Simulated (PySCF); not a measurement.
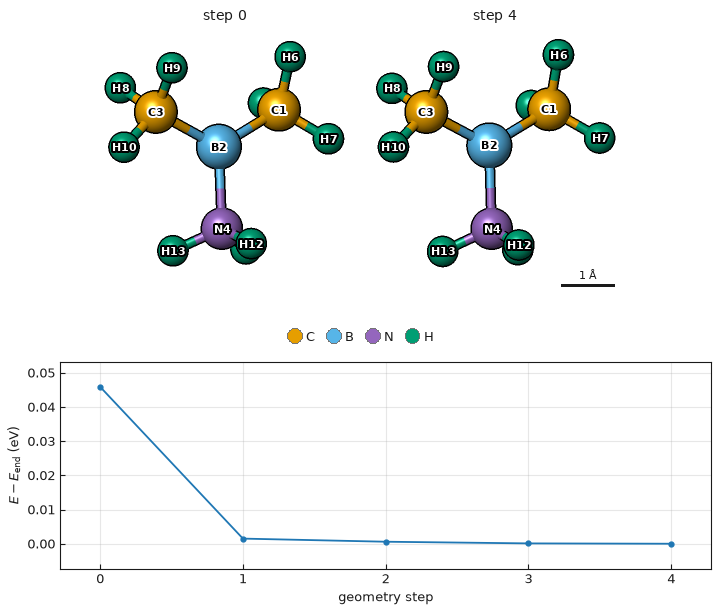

First and last geometry of a relaxation of C2H9BN (charge +1), with the history of the run. The picture is a ball-and-stick view, seen at a tilt.

The start comes from GFN2-xTB.

Computed with PySCF 2.14.0, density-fitted response routines, PBE0-D3(BJ)/def2-SVP geometry optimisation, gas phase. 

Read the history and describe the run.

It converged. The energy falls by 0.046 eV in 4 geometry steps. An H atom moves most after the best rigid fit: 0.062 Å. Largest moves by element: H 0.062 Å, B 0.028 Å, C 0.025 Å, N 0.017 Å. Among the contacts that change: B–N 1.555 → 1.578 Å, C–H 1.093 → 1.110 Å, B–C 1.546 → 1.540 Å, H–N 1.025 → 1.031 Å. Among the angles between lasting bonds that change: B–C–H 109.5° → 106.5°.

The PBE0-D3(BJ)/def2-SVP geometry optimisation behind this (13 atoms in its input) took 35 s of wall time on one thread (processor not recorded).
